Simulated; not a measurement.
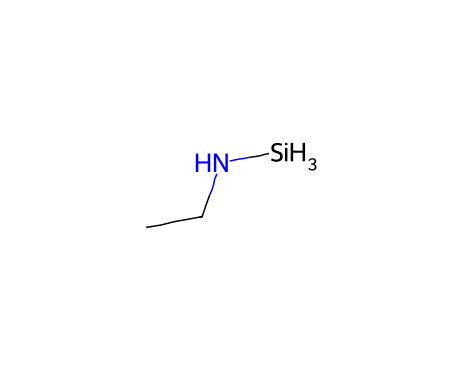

Transcribe the drawing into SMILES.

Answer. CCN[SiH3]

What is the molecular formula?

Answer. C2H9NSi.

An optimisation with PBE0-D4/def2-TZVP gave a structure of which point group?

Answer. C1. Other conformers may differ.

The parts below concern this one geometry. Atoms keep their numbers from picture to picture. The computed structure is the end point of a PBE0-D4/def2-TZVP optimisation.

**Dipole moment**

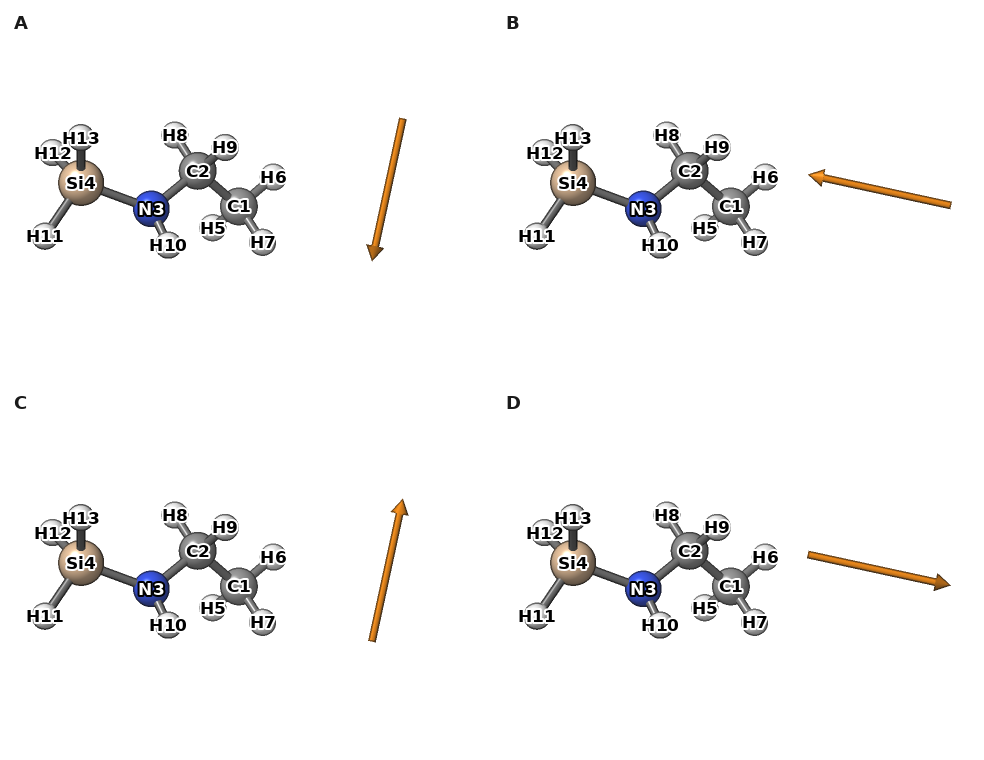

The same molecule four times, each with an arrow. Level of theory: RKS B3LYP-D4/def2-TZVPP.

Which arrow points along the dipole moment, from the negative to the positive end?

Answer. D. The dipole moment is 1.27 D; it points from the side of H12 to the side of H6, H7 (the outermost atoms at the two ends).

**Charges**

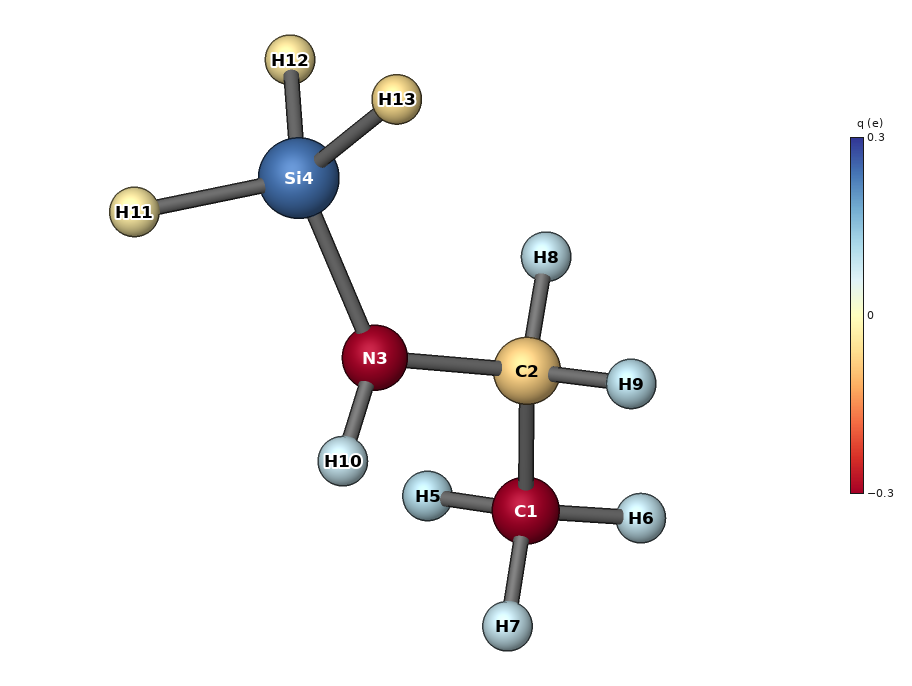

Atoms are coloured by their Mulliken charges. Method: RKS ωB97M-V/def2-TZVPP.

Which atom carries the highest charge (most positive or least negative)?

Answer. Si4 (0.24 e).

And the lowest?

Answer. C1, N3 (−0.30 e).

List the Mulliken charges.

```json
{"atom": "C1", "value (e)": "−0.30"}
{"atom": "C2", "value (e)": "−0.08"}
{"atom": "N3", "value (e)": "−0.30"}
{"atom": "Si4", "value (e)": "0.24"}
{"atom": "H5", "value (e)": "0.11"}
{"atom": "H6", "value (e)": "0.09"}
{"atom": "H7", "value (e)": "0.09"}
{"atom": "H8", "value (e)": "0.09"}
{"atom": "H9", "value (e)": "0.10"}
{"atom": "H10", "value (e)": "0.09"}
{"atom": "H11", "value (e)": "−0.03"}
{"atom": "H12", "value (e)": "−0.04"}
{"atom": "H13", "value (e)": "−0.06"}
```

**Vibrations**

Harmonic vibrations computed with RKS PBE0-D4/def2-TZVP at a stationary point of the same level.

List the wavenumbers.

Answer. 33 modes: 59, 123, 186, 269, 366, 432, 676, 699, 788, 837, 914, 959, 968, 986, 1095, 1130, 1173, 1293, 1371, 1402, 1434, 1482, 1487, 1507, 2166, 2214, 2228, 2985, 3044, 3054, 3116, 3133, 3613 cm⁻¹.

Mulliken values depend strongly on the basis set and can even reverse the polarity of a bond.

Wall-clock times with 13 atoms in the input: B3LYP-D4/def2-TZVPP single point, 15 s; wB97M-V/def2-TZVPP single point, 24 s; PBE0-D4/def2-TZVP relaxation, 1.7 min; PBE0-D4/def2-TZVP vibrational analysis, 5 min. They ran on 4 threads of AMD EPYC. Launch command: `dft run in.yaml --threads 4 --pin off --events-out ev --progress --plain --max-ram 10444MiB`. This isn't a like-for-like benchmark. The hosts were shared, and the program was a development build.
